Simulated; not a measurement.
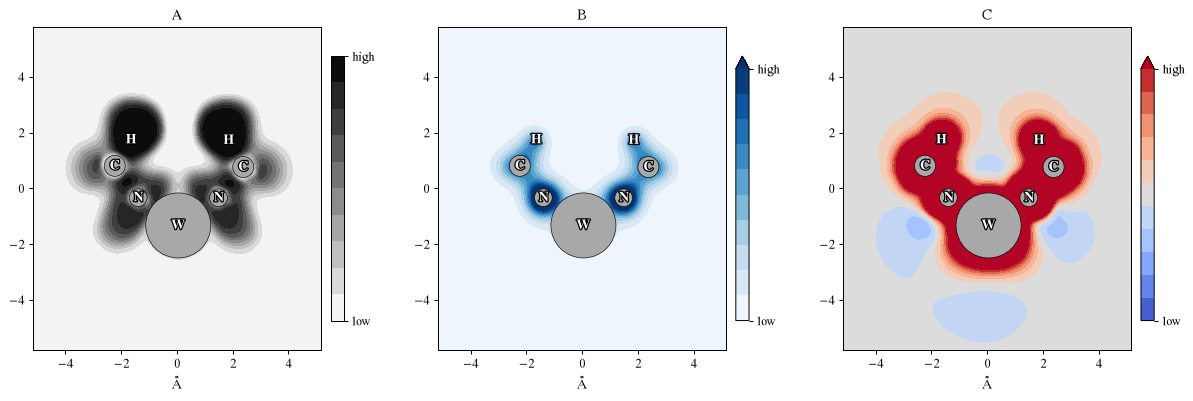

C3H10N2O2W (SMILES C[N]=[W]([OH])(=[N]C)[O]C): 3 fields on the plane of atoms N5, C6 and H15, with unlabelled colour scales. Grey discs cover the atomic cores.

Geometry: PBE0-D4/def2-TZVP; core potentials replace the inner electrons of W.

Method: RKS PBE0-D4/def2-TZVPP.

```xyz
18

C    -1.8402    1.8032   -1.3694
N    -1.3216    0.5420   -0.9861
W    -0.2632   -0.7327   -0.4147
O    -0.2132   -2.1319   -1.7236
N     1.3732   -0.1400   -0.2095
C     2.4988    0.7209   -0.2387
O    -0.8882   -1.3309    1.2665
C    -0.3387   -1.4433    2.5500
H    -2.6129    2.1378   -0.6680
H    -1.0595    2.5715   -1.4071
H    -2.2995    1.7440   -2.3626
H    -0.8838   -2.1680   -2.4078
H     2.9644    0.7785    0.7513
H     3.2547    0.3451   -0.9372
H     2.2284    1.7383   -0.5435
H     0.7510   -1.3380    2.5322
H    -0.7581   -0.6723    3.2045
H    -0.5917   -2.4240    2.9637
```

**Which field does each panel show? The fields are: electron density, electron localisation function and electrostatic potential.**

Panel A: electron localisation function. Panel B: electron density. Panel C: electrostatic potential (strongly positive close to the atoms, with negative regions outside electron-rich atoms). From the grid: C–N (1.42 Å): ρ at the midpoint is about 2 e/Å³; the ELF peaks at about 0.90 between the atoms: a covalent bond. W–N (1.75 Å): the density is about 1.6 e/Å³ at the midpoint; the ELF peaks at about 0.70 in the valence shell of N, 0.6 Å from its nucleus, and drops to about 0.30 between the two atoms.

Cost: the PBE0-D4/def2-TZVPP single point behind this (18 atoms in its input) took 13 s of wall time on one NVIDIA H100 GPU, with 4 threads of AMD EPYC 7R13. The command was `dft run in.yaml --threads 4 --pin off --events-out ev --progress --plain --max-ram 66560MiB --backend cuda --devices 0, --max-vram 37GiB`. The host and GPU were shared, and the program was a development build.
